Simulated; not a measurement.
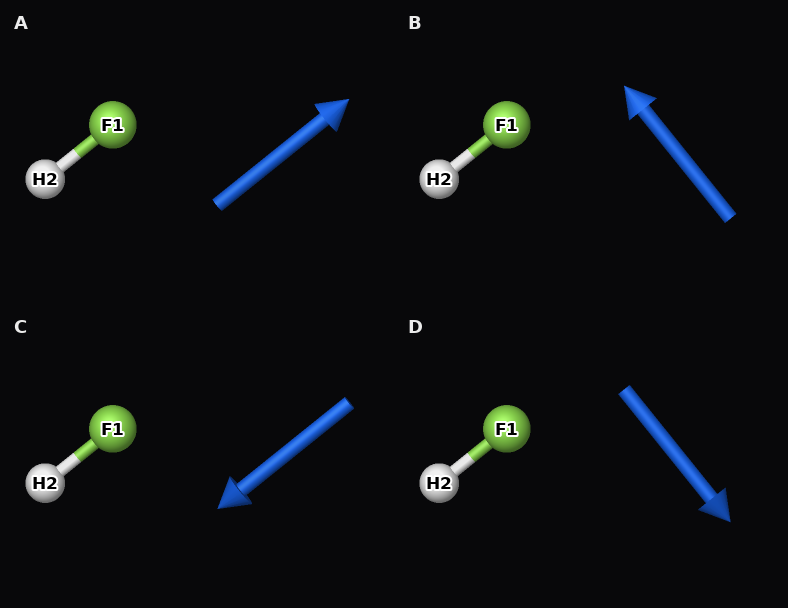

The same molecule four times, each with an arrow. Computed geometry: PBE0-D4/def2-TZVP optimisation. No frequency run is at hand to confirm it as a minimum. Method: RKS PBE0-D4/def2-TZVP.

### Which arrow points along the dipole moment, from the negative to the positive end?

C. The dipole moment is 1.93 D; it points from the side of F1 to the side of H2 (the outermost atoms at the two ends).

The PBE0-D4/def2-TZVP relaxation behind this (2 atoms in its input) needed 0.9 s on 2 threads of Arm Neoverse V1. The host was shared, so the time is rough. The program was a development build.
